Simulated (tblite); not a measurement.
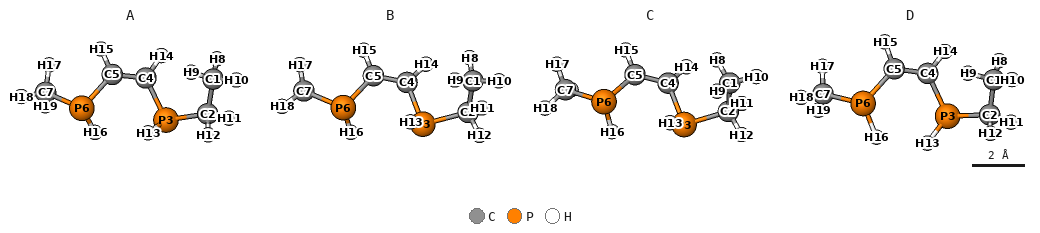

4 geometries from one relaxation of C₅H₁₂P₂, in shuffled order. A ball-and-stick model, seen at a tilt.

The calculation used tblite 0.8.0, GFN2-xTB geometry optimisation, gas phase. 

Question: Order the frames from highest to lowest energy.

Answer: D, A, B, C. They are steps 0, 35, 63, 132, at +48.8 kcal/mol, +6.10 kcal/mol, +1.64 kcal/mol relative to the last. After 132 geometry steps the energy has fallen by 48.8 kcal/mol. The atom that moves furthest after the best rigid fit is H13 (1.25 Å). Largest moves by element: H 1.25 Å, C 0.58 Å, P 0.47 Å. Some distances before and after: P3–P6 3.352 → 3.261 Å, P3–H13 1.458 → 1.402 Å, C2–H12 1.136 → 1.094 Å, C1–H9 1.128 → 1.089 Å. Bond angles that change, for instance: C5–P6–H16 115.8° → 95.4°, C7–P6–H16 113.9° → 96.3°, C4–P3–H13 112.1° → 95.5°.

Run time: the GFN2-xTB geometry optimisation behind this (19 atoms in its input) took 0.79 s on one thread of Arm Neoverse V2, with a peak memory of 0.18 GiB. The host was shared with other jobs.
